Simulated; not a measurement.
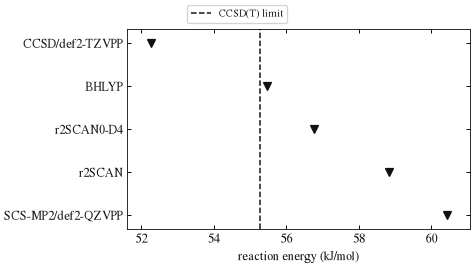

Electronic reaction energy of GeSiH₆O₂ (O[SiH2][GeH2][OH]) + H₂ ([H][H]) → GeSiH₆O ([OH][GeH2][SiH3]) + H₂O (O) (SMILES in brackets) at several levels (functionals in def2-TZVPP unless a basis is named), isolated molecules at PBE0-D4 triple-zeta geometries, minima by their frequencies, no zero-point or thermal terms. The line is frozen-core CCSD(T) at the basis limit (MP2 extrapolated from triple and quadruple zeta, plus CCSD(T) less MP2 in a smaller set). No dispersion term is added to BHLYP and r2SCAN. The distance of CCSD/def2-TZVPP and SCS-MP2/def2-QZVPP to the limit includes basis error.

**Which level comes closest to the line (CCSD(T) limit), and which misses most?**

Closest BHLYP (55.5 kJ/mol), against 55.3 kJ/mol; farthest SCS-MP2/def2-QZVPP (60.4 kJ/mol).

**Give the values.**

```tsv
level	kJ/mol	less CCSD(T) limit
CCSD/def2-TZVPP	52.3	−3.0
BHLYP	55.5	0.2
r2SCAN0-D4	56.8	1.5
r2SCAN	58.8	3.6
SCS-MP2/def2-QZVPP	60.4	5.2
CCSD(T) limit	55.3	0.0
```

Known limits of this run: no scalar relativity up to krypton; outer-core shells are correlated without core-valence functions, which makes the correlated values less sure; one conformer of each flexible molecule.
